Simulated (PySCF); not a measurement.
**C4H6 (1-butyne) at 6 levels**

Aim: a comparison of 6 runs (B3LYP/6-31G*, B2PLYP/cc-pVDZ, B3LYP/cc-pVDZ, PBE/cc-pVDZ, PBE0/cc-pVDZ, SCS-MP2/cc-pVDZ) of C4H6 (1-butyne). 

The results are computed with PySCF 2.14.0.

2 further runs of the same task are left out: 2 set aside as unsound or not needed.

### Step 1. The system as given

The species is C4H6 (10 atoms), meant as a singlet with charge 0. As SMILES, `C#CCC`. The C4–H8 distance was set to 1.965 Å, away from the relaxed value. At this shape a bond of the SMILES string is far longer than usual.

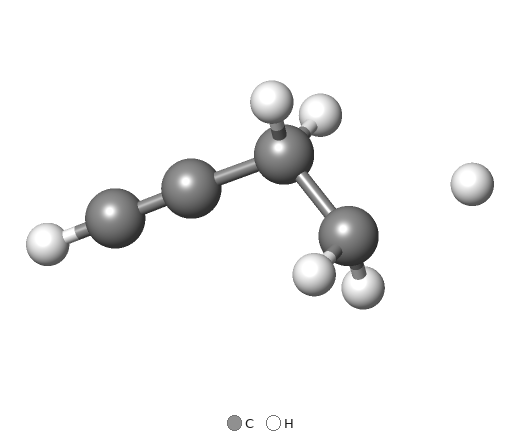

The structure, seen from a chosen angle (carbon grey, hydrogen white).

### Step 2. A single-point energy at B3LYP/6-31G(d) (spherical functions) (run 1)

The input, input.py:

```python
from pyscf import gto, dft

mol = gto.M(
    atom='''
C       -1.201024       2.248608      -1.828034
C       -0.548674       1.457768      -1.203174
C        0.215136       0.488718      -0.435084
C       -0.667254      -0.421462       0.414996
H       -1.774034       2.951808      -2.384184
H        0.817836      -0.112312      -1.124014
H        0.924896       1.024358       0.204006
H        0.435830      -1.700320       1.420050
H       -1.253574       0.161808       1.126766
H       -1.361604      -0.983392      -0.211664
''',
    max_memory=1860,
    spin=0,
    verbose=3,
    basis='6-31g*',
)

myscf = dft.RKS(mol)
myscf.xc = 'b3lyp'
myscf.grids.level = 5
myscf.conv_tol = 1e-10
myscf.kernel()
if not myscf.converged:
    myscf = myscf.newton().run(myscf.mo_coeff, myscf.mo_occ)

energy = myscf.e_tot
print('E = %.10f Eh' % energy)
```

Command:

```console
$ OMP_NUM_THREADS=1 python input.py
```

Output:

```text
converged SCF energy = -155.839098657539
E = -155.8390986575 Eh
```

Run time: 13 s. Hardware: 1 thread of Arm Neoverse V2, shared host; peak memory 0.35 GiB.

### Step 3. A single-point energy at B2PLYP/cc-pVDZ (run 2)

The input, job.py:

```python
from pyscf import gto, dft, mp

mol = gto.Mole()
mol.atom = '''
C       -1.201024       2.248608      -1.828034
C       -0.548674       1.457768      -1.203174
C        0.215136       0.488718      -0.435084
C       -0.667254      -0.421462       0.414996
H       -1.774034       2.951808      -2.384184
H        0.817836      -0.112312      -1.124014
H        0.924896       1.024358       0.204006
H        0.435830      -1.700320       1.420050
H       -1.253574       0.161808       1.126766
H       -1.361604      -0.983392      -0.211664
'''
mol.max_memory = 1860
mol.verbose = 4
mol.basis = 'cc-pvdz'
mol.charge = 0
mol.build()

myscf = dft.RKS(mol, xc='0.53*HF + 0.47*B88, 0.73*LYP')
myscf.grids.level = 5
myscf.conv_tol = 1e-10
myscf.kernel()
if not myscf.converged:
    myscf = myscf.newton().run(myscf.mo_coeff, myscf.mo_occ)

pt = mp.MP2(myscf, frozen=4).run()
e_tot = myscf.e_tot + 0.27 * pt.e_corr
print('PT2 part  %.8f' % (0.27 * pt.e_corr))
print('E(%s) = %.9f' % ('B2PLYP', e_tot))
```

Command:

```console
$ OMP_NUM_THREADS=1 python job.py
```

Output:

```text
PySCF version 2.14.0

[... 82 lines left out ...]
converged SCF energy = -155.478276484031
[... 1 line left out ...]
******** <class 'pyscf.mp.mp2.RMP2'> ********
nocc = 11, nmo = 82
frozen orbitals 4
E(RMP2) = -156.170088144208  E_corr = -0.691811660176683
E(SCS-RMP2) = -156.168730408133  E_corr = -0.690453924102
E_corr(same-spin) = -0.161215463203869
E_corr(oppo-spin) = -0.530596196972814
PT2 part  -0.18678915
E(B2PLYP) = -155.665065632
```

Run time: 18 s. Hardware: 1 thread of Arm Neoverse V2, shared host; peak memory 0.42 GiB.

Runs 3 to 5 aren't shown in full; the table further down has their settings and results.

### Step 4. A single-point energy at SCS-MP2/cc-pVDZ (run 6)

The input, calc.py:

```python
from pyscf import gto, mp

mol = gto.M(
    atom=[
    ('C', (-1.201024, 2.248608, -1.828034)),
    ('C', (-0.548674, 1.457768, -1.203174)),
    ('C', (0.215136, 0.488718, -0.435084)),
    ('C', (-0.667254, -0.421462, 0.414996)),
    ('H', (-1.774034, 2.951808, -2.384184)),
    ('H', (0.817836, -0.112312, -1.124014)),
    ('H', (0.924896, 1.024358, 0.204006)),
    ('H', (0.435830, -1.700320, 1.420050)),
    ('H', (-1.253574, 0.161808, 1.126766)),
    ('H', (-1.361604, -0.983392, -0.211664)),
],
    verbose=3,
    basis='cc-pvdz',
    max_memory=1860,
    spin=0,
)

hf = mol.RHF()
hf.conv_tol = 1e-10
hf.kernel()
if not hf.converged:
    hf = hf.newton().run(hf.mo_coeff, hf.mo_occ)

pt = mp.MP2(hf, frozen=4).run()
energy = hf.e_tot + 1.2 * pt.e_corr_os + pt.e_corr_ss / 3
print('Final energy', energy)
```

Command:

```console
$ OMP_NUM_THREADS=1 python calc.py
```

Output:

```text
converged SCF energy = -154.770132092622
E(RMP2) = -155.32026180892  E_corr = -0.550129716297962
E(SCS-RMP2) = -155.319435394779  E_corr = -0.549303302156613
Final energy -155.31943539477894
```

It took 1.6 s on 1 thread of Arm Neoverse V2, shared host; peak memory 0.2 GiB.

### Step 5. Overview of the runs

| run | level | frozen core orbitals | integration grid | energy (Eh) | dipole moment (D) of the reference | HOMO energy (eV) | LUMO energy (eV) | wall time |
| --- | --- | --- | --- | --- | --- | --- | --- | --- |
| 1 | B3LYP/6-31G* (spherical functions) | – | 5 | -155.839099 | 0.80 | -7.24 | -1.67 | 13 s |
| 2 | B2PLYP/cc-pVDZ | 4 | 5 | -155.665066 | 0.84 | -8.57 | -0.32 | 18 s |
| 3 | B3LYP/cc-pVDZ | – | 5 | -155.851608 | 0.71 | -7.43 | -1.94 | 18 s |
| 4 | PBE/cc-pVDZ | – | 5 | -155.632682 | 0.59 | -6.51 | -2.64 | 19 s |
| 5 | PBE0/cc-pVDZ | – | 5 | -155.648125 | 0.60 | -7.68 | -1.70 | 17 s |
| 6 | SCS-MP2/cc-pVDZ | 4 | – | -155.319435 | 1.15 | -10.11 | 2.04 | 1.6 s |

### Step 6. Results

```
                                          quantity          value
                               run 6: total energy  -155.31944 Eh
       run 6: dipole moment (Hartree–Fock density)         1.15 D
        run 6: HOMO energy (Hartree–Fock orbitals)      -10.11 eV
        run 6: LUMO energy (Hartree–Fock orbitals)        2.04 eV
      run 6: HOMO–LUMO gap (Hartree–Fock orbitals)       12.15 eV
run 6: correlation energy (4 core orbitals frozen)     -549.3 mEh
```

In words: Over runs 1, 2, 3, 4, 5 the dipole moment (its size) runs from 0.59 D (PBE/cc-pVDZ) to 0.84 D (B2PLYP/cc-pVDZ). A double hybrid's value is that of its SCF part. Over runs 1, 2, 3, 4, 5 the HOMO–LUMO gap runs from 3.88 eV (PBE/cc-pVDZ) to 8.25 eV (B2PLYP/cc-pVDZ). Totals of different functionals can't be ranked against each other. In runs 1, 2, 3, 4, 5, 6 a closed-shell determinant meets a far-stretched bond, which it describes badly. All runs together took 86 s, the longest 19 s.
